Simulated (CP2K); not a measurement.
# CH7NOSi2 (SMILES N[Si]1(O)C[SiH2]1): PM6

What is the vertical singlet–triplet gap of CH7NOSi2 at PM6? 

Program for the calculation: CP2K 2026.2.

3 further runs of the same task are left out: 1 that didn't finish, 2 set aside as unsound or not needed.

### 1 The system as given

CH7NOSi2 has 12 atoms, charge 0, and is taken as a singlet. SMILES: `N[Si]1(O)C[SiH2]1`. Geometry: a rough force-field guess. This is one conformer, not always the lowest.

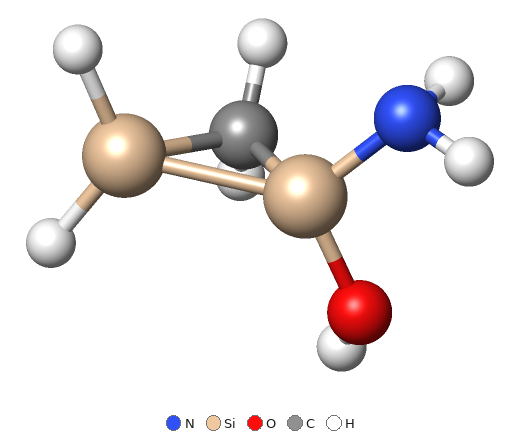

Viewed from a chosen angle; nitrogen blue, silicon light orange, oxygen red, carbon grey, hydrogen white.

### 2 The energy at PM6

gas.inp reads:

```
&GLOBAL
  PROJECT_NAME gas
  RUN_TYPE ENERGY
  PRINT_LEVEL MEDIUM
&END GLOBAL

&FORCE_EVAL
  METHOD Quickstep
  &DFT
    CHARGE 0
    MULTIPLICITY 1
    ! Quickstep
    &QS
      METHOD PM6
      EPS_DEFAULT 1.0E-10
      &SE
        &COULOMB
          CUTOFF [angstrom] 50
          RC_RANGE [angstrom] 0
        &END COULOMB
        &EXCHANGE
          CUTOFF [angstrom] 50
          RC_RANGE [angstrom] 0
        &END EXCHANGE
      &END SE
    &END QS
    &POISSON
      PERIODIC NONE
      POISSON_SOLVER ANALYTIC
    &END POISSON
    &SCF
      SCF_GUESS ATOMIC
      EPS_SCF 1.0E-06
      MAX_SCF 150
      ADDED_MOS 4
      &DIAGONALIZATION
        ALGORITHM STANDARD
      &END DIAGONALIZATION
      &MIXING
        METHOD DIRECT_P_MIXING
        ALPHA 0.4
      &END MIXING
    &END SCF
    ! extra output
    &PRINT
      &MOMENTS
        PERIODIC F
        REFERENCE COM
        MAX_MOMENT 1
      &END MOMENTS
      &MO ON
        ENERGIES T
        OCCUPATION_NUMBERS T
        NDIGITS 6
        &EACH
          QS_SCF 0
        &END EACH
        ADD_LAST NUMERIC
      &END MO
      &HIRSHFELD OFF
      &END HIRSHFELD
    &END PRINT
  &END DFT
  &SUBSYS
    &CELL
      ABC [angstrom] 16.6 17 15.8
      PERIODIC NONE
    &END CELL
    &COORD
      N     -0.366900     1.457300     1.289300
      Si     0.259900     0.082300     0.704100
      O      1.856300     0.275100     0.722400
      C     -0.247800    -0.088800    -1.007800
      Si    -0.752800    -1.699000    -0.243900
      H     -0.406900     2.224200     0.544300
      H      0.207500     1.878900     2.016500
      H      2.406800     0.086600    -0.089200
      H     -1.165800     0.523000    -1.259900
      H      0.432800    -0.143500    -1.757700
      H     -2.238200    -1.864400    -0.119900
      H      0.092200    -2.786800    -0.764100
    &END COORD
    &TOPOLOGY
      &CENTER_COORDINATES
      &END CENTER_COORDINATES
    &END TOPOLOGY
  &END SUBSYS
&END FORCE_EVAL
```

Launch:

```sh
$ OMP_NUM_THREADS=1 cp2k.psmp -i gas.inp -o gas.out
```

Standard output:

```text
CP2K| version string:                                       CP2K version 2026.2
[...]
 GLOBAL| Method name                                                        CP2K
[...]
 GLOBAL| Run type                                                         ENERGY
[...]
                             - Atoms:                                         12
[...]
                             - Spherical basis functions:                     37
[...]
 Number of electrons:                                                         30
[...]
     1 P_Mix/Diag. 0.40E+00    0.0     0.74292597       -23.0391951094 -2.30E+01
[...]
    19 DIIS/Diag.  0.17E-06    0.0     0.00000032       -30.6751847156 -5.16E-12
  *** SCF run converged in    19 steps ***
  Core-core repulsion energy [eV]:                           1975.57984732834711
  Core Hamiltonian energy [eV]:                             -1369.08328344932988
  Two-electron integral energy [eV]:                        -2882.42158009037530
  Electronic energy [eV]:                                   -2810.29407349451776
  Total energy [eV]:                                         -834.71422616617031
  Atomic reference energy [eV]:                               832.97480498964364
  Heat of formation [kcal/mol]:                               -40.11200841917960
[...]
 SE_DIPOLE| Moment [Debye]         -0.76930969      -0.91553254       1.50867603
 SE_DIPOLE| Derivative [a.u.]       0.00000000       0.00000000       0.00000000
 ENERGY| Total FORCE_EVAL ( QS ) energy [hartree]            -30.675184715570971
[...]
```

Wall time 0.49 s (1 thread of Arm Neoverse N1, shared host); peak memory 0.14 GiB.

### 3 The triplet, same level

run.inp reads:

```
&global
   project run
   run_type ENERGY
   print_level MEDIUM
&end
&force_eval
   method QS
   &dft
      multiplicity 3
      spin_polarized T
      # Quickstep
      &qs
         method PM6
         eps_default 1.0E-10
         &se
            &coulomb
               cutoff [angstrom] 50
               rc_range [angstrom] 0
            &end
            &exchange
               cutoff [angstrom] 50
               rc_range [angstrom] 0
            &end
         &end
      &end
      # cluster boundary conditions
      &poisson
         periodic NONE
         poisson_solver ANALYTIC
      &end
      # self-consistent field
      &scf
         scf_guess ATOMIC
         eps_scf 1.0E-06
         max_scf 80
         &diagonalization
            algorithm STANDARD
         &end
         &mixing
            method DIRECT_P_MIXING
            alpha 0.4
         &end
      &end
      # extra output
      &print
         &moments
            periodic F
            reference COM
            max_moment 1
         &end
         &mo ON
            energies T
            occupation_numbers T
            ndigits 6
            &each
               qs_scf 0
            &end
            add_last NUMERIC
         &end
         &hirshfeld OFF
         &end
      &end
   &end
   # structure
   &subsys
      # vacuum box
      &cell
         abc 16.6 17 15.8
         periodic NONE
      &end
      &coord
         N     -0.366900     1.457300     1.289300
         Si     0.259900     0.082300     0.704100
         O      1.856300     0.275100     0.722400
         C     -0.247800    -0.088800    -1.007800
         Si    -0.752800    -1.699000    -0.243900
         H     -0.406900     2.224200     0.544300
         H      0.207500     1.878900     2.016500
         H      2.406800     0.086600    -0.089200
         H     -1.165800     0.523000    -1.259900
         H      0.432800    -0.143500    -1.757700
         H     -2.238200    -1.864400    -0.119900
         H      0.092200    -2.786800    -0.764100
      &end
      &topology
         &center_coordinates
         &end
      &end
   &end
&end
```

Launch:

```sh
$ OMP_NUM_THREADS=1 cp2k.psmp -i run.inp -o run.out
```

Standard output:

```text
CP2K| version string:                                       CP2K version 2026.2
[...]
 GLOBAL| Method name                                                        CP2K
[...]
 GLOBAL| Run type                                                         ENERGY
[...]
                             - Atoms:                                         12
[...]
                             - Spherical basis functions:                     37
[...]
 Number of electrons:                                                         16
[...]
     1 P_Mix/Diag. 0.40E+00    0.0     0.42565150       -23.0391951094 -2.30E+01
[...]
    34 DIIS/Diag.  0.17E-06    0.0     0.00000054       -30.6032090374 -1.66E-12
  *** SCF run converged in    34 steps ***
  Core-core repulsion energy [eV]:                           1975.57984732834711
  Core Hamiltonian energy [eV]:                             -1366.17289814831952
  Two-electron integral energy [eV]:                        -2884.32523507795622
  Electronic energy [eV]:                                   -2808.33551568729763
  Total energy [eV]:                                         -832.75566835895040
  Atomic reference energy [eV]:                               832.97480498964364
  Heat of formation [kcal/mol]:                                 5.05341115420200
[...]
 SE_DIPOLE| Moment [Debye]         -0.36267467      -0.99760254       2.57268799
 SE_DIPOLE| Derivative [a.u.]       0.00000000       0.00000000       0.00000000
 ENERGY| Total FORCE_EVAL ( QS ) energy [hartree]            -30.603209037393619
[...]
```

It took 0.57 s on 1 thread of Arm Neoverse N1, shared host; peak memory 0.14 GiB.

### 4 Results

At PM6:

| quantity | value |
| --- | --- |
| singlet: total energy | -30.67518 Eh |
| singlet: dipole moment | 1.93 D |
| singlet: HOMO energy | -7.25 eV |
| singlet: LUMO energy | -0.10 eV |
| singlet: HOMO–LUMO gap | 7.15 eV |
| singlet: heat of formation | -40.1 kcal/mol |
| triplet: total energy | -30.60321 Eh |
| triplet: dipole moment | 2.78 D |
| triplet: HOMO energy (highest over α and β) | -5.32 eV |
| triplet: heat of formation | 5.1 kcal/mol |
| vertical energy of the triplet above the singlet | 1.959 eV |

What this shows: At this shape the triplet lies 1.96 eV (45 kcal/mol) above the singlet.
